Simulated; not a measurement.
A series of calculations on SiH$_{6}$OF$_{2}$

### Relaxation

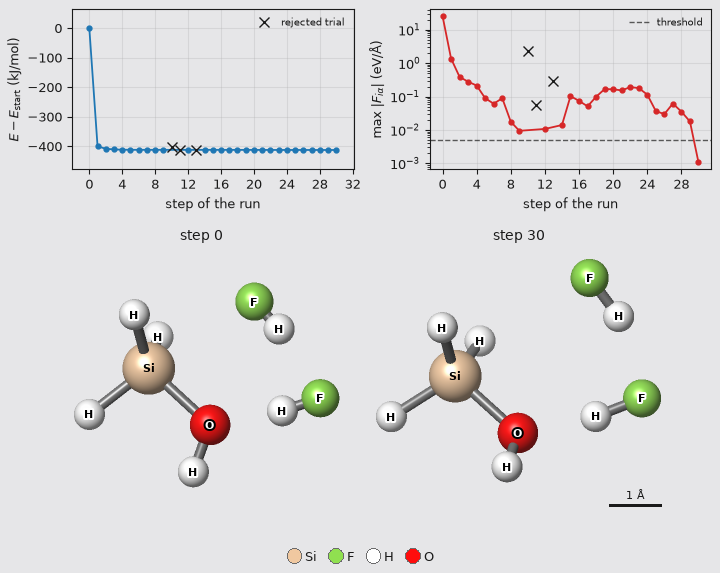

First and last geometry of a relaxation of SiH$_{6}$OF$_{2}$ (started from a transition state, displaced along its imaginary mode), with the history of the run. Style: ball-and-stick. Shown face on.

Computed with RKS PBE0-D4/def2-TZVP.

Input file:
```yaml
crystal:
  periodic: [false, false, false]
  atoms:
    - {symbol: Si, position_ang: [-0.677364, 0.611153, -0.700865]}
    - {symbol: F, position_ang: [0.349004, -1.577630, -0.593602]}
    - {symbol: H, position_ang: [-1.221146, 1.957438, -0.643829]}
    - {symbol: H, position_ang: [0.068390, 0.468799, -1.993313]}
    - {symbol: H, position_ang: [-1.826357, -0.346387, -0.613185]}
    - {symbol: H, position_ang: [0.935686, -0.495218, 1.222341]}
    - {symbol: O, position_ang: [0.297850, 0.641703, 0.651824]}
    - {symbol: H, position_ang: [0.658319, -1.539876, 0.051329]}
    - {symbol: F, position_ang: [1.251412, -1.161169, 1.451635]}
    - {symbol: H, position_ang: [0.164104, 1.441387, 1.167566]}
basis:
  gaussian: {orbitals: def2-TZVP}
hamiltonian: {xc: pbe0, dispersion: d4}
relax: {f_tol: 0.005, max_steps: 200}
```

> What do the curves and the structures tell?

It converged. After 27 accepted moves (30 points after the start) the energy has fallen by 412.3 kJ/mol. Largest force component: 26 eV/Å at the start, 0.0011 eV/Å at the end. The line search rejected the trial steps at points 10, 11, 13 of the run, counted from 0. The largest moves after the best rigid fit, 0.63 Å, are those of F2 and H10. By element the largest moves are F 0.63 Å, H 0.62 Å, Si 0.26 Å, O 0.25 Å. Near-neighbour distances that change, for instance: Si1–F2 2.420 → 3.252 Å, F2–H8 0.716 → 0.939 Å, H6–F9 0.772 → 0.963 Å, H6–O7 1.423 → 1.546 Å. Bond angles that change, for instance: H5–Si1–O7 114.4° → 105.3°, H3–Si1–O7 99.8° → 107.3°, Si1–O7–H10 111.7° → 117.0°. Among other motions, groups turn about Si1–O7 by about 60°.

### Relaxation

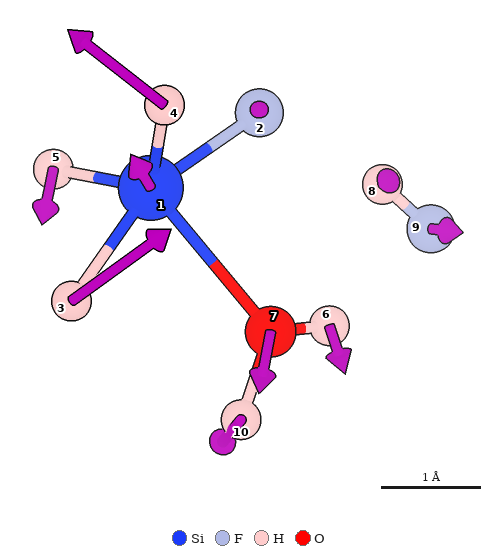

This is a relaxation of SiH$_{6}$OF$_{2}$ (started from a transition state, displaced along its imaginary mode). The starting structure is drawn; purple arrows show the displacements, at their true length. The two geometries are superimposed by the best rigid fit.

A ball-and-stick model, seen at a tilt.

Computed with RKS PBE0-D4/def2-TZVP.

Input
```yaml
crystal:
  periodic: [false, false, false]
  atoms:
    - {symbol: Si, position_ang: [-0.609393, 0.248719, -0.844379]}
    - {symbol: F, position_ang: [0.096147, -1.109658, -0.728671]}
    - {symbol: H, position_ang: [-1.060765, 1.737033, -0.561809]}
    - {symbol: H, position_ang: [0.039076, 0.550394, -2.147840]}
    - {symbol: H, position_ang: [-1.965618, -0.334012, -0.650011]}
    - {symbol: H, position_ang: [0.737496, 0.057415, 1.128441]}
    - {symbol: O, position_ang: [0.400244, 0.639636, 0.736762]}
    - {symbol: H, position_ang: [0.919086, -1.576469, 0.590459]}
    - {symbol: F, position_ang: [1.260273, -1.624490, 1.213079]}
    - {symbol: H, position_ang: [0.183352, 1.411633, 1.263869]}
basis:
  gaussian: {orbitals: def2-TZVP}
hamiltonian: {xc: pbe0, dispersion: d4}
relax: {f_tol: 0.005, max_steps: 200}
```

Atoms of which element are displaced furthest, and by how much?

Hydrogen: up to 1.47 Å, against 0.74 Å for oxygen.

Describe the change and its energy.

The largest move after the best rigid fit is that of H3, 1.47 Å. By element the largest moves are H 1.47 Å, O 0.74 Å, Si 0.49 Å, F 0.45 Å. Among the contacts that change: Si1–O7 1.916 → 2.902 Å, H8–F9 0.712 → 0.936 Å, H6–O7 0.779 → 0.966 Å, Si1–H3 1.581 → 1.473 Å. Bonds break: Si1–O7 (1.92 → 2.90 Å). Among the angles between lasting bonds that change: F2–Si1–H3 162.0° → 109.4°, H3–Si1–H5 94.9° → 114.3°, H4–Si1–H5 126.2° → 109.4°. Over 34 accepted moves (37 points after the start) the energy falls by 119.3 kcal/mol. Largest force component: 26 eV/Å at the start, 0.0034 eV/Å at the end. The line search rejected the trial steps at points 15, 21, 22 of the run, counted from 0. The forces were under the threshold at step 30 (counted from 0), but the run went on from there. The run took of the order of 4 core-minutes on a shared host.

### Reaction

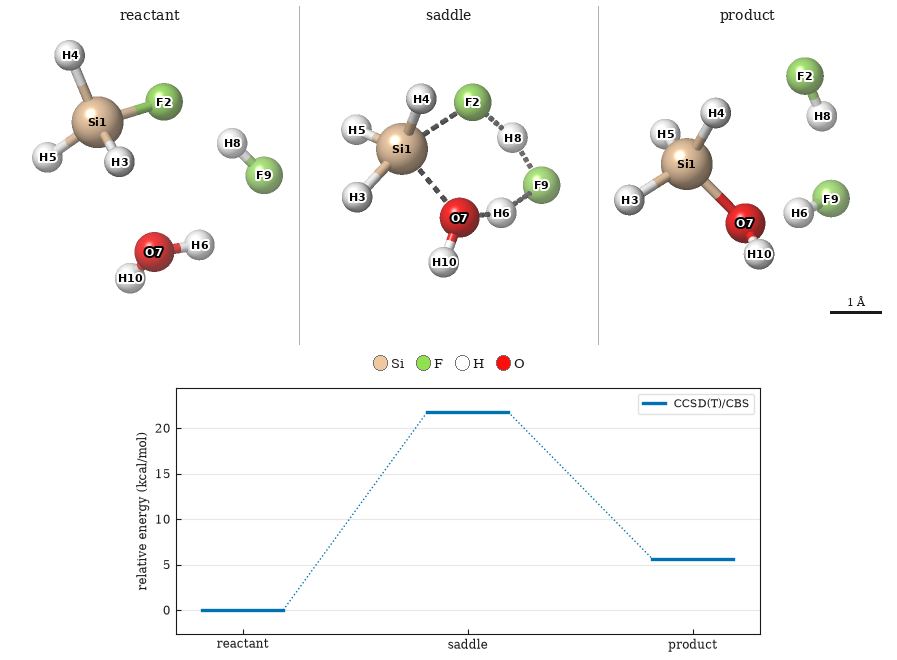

A reaction step of SiH$_{6}$OF$_{2}$, with its energy diagram. Style: ball-and-stick. Shown at a tilt. Dashed sticks mark bonds that form or break.

Stationary points at PBE0-D4/def2-TZVP, single-point energies with CCSD(T)/CBS (def2-TZVPP where no basis is named). The energies are electronic, without zero-point or thermal terms, and both ends are the minima reached downhill from the saddle, with any fragments still in contact. CCSD(T)/CBS stands for a frozen-core estimate: MP2 correlation extrapolated from def2-TZVPP and def2-QZVPP, CCSD(T) minus MP2 from the smaller set.

What happens, and what does it cost?

Answer. Counted by bonded pieces, the reactant holds HF + H₂O + SiH₃F and the product holds HF + HF + SiH₄O. From the reactant over the saddle to the product, bonds form: Si1–O7 (2.90 → 1.78 → 1.68 Å), F2–H8 (1.69 → 1.15 → 0.94 Å), H6–F9 (1.97 → 1.26 → 0.96 Å). Bonds break: Si1–F2 (1.63 → 1.98 → 3.25 Å), H6–O7 (0.97 → 1.10 → 1.55 Å), H8–F9 (0.94 → 1.13 → 1.66 Å). The saddle has one imaginary mode, 531i cm⁻¹. With CCSD(T)/CBS the barrier is 21.8 kcal/mol from the reactant and 16.1 kcal/mol from the product, and the product lies 5.6 kcal/mol above the reactant.
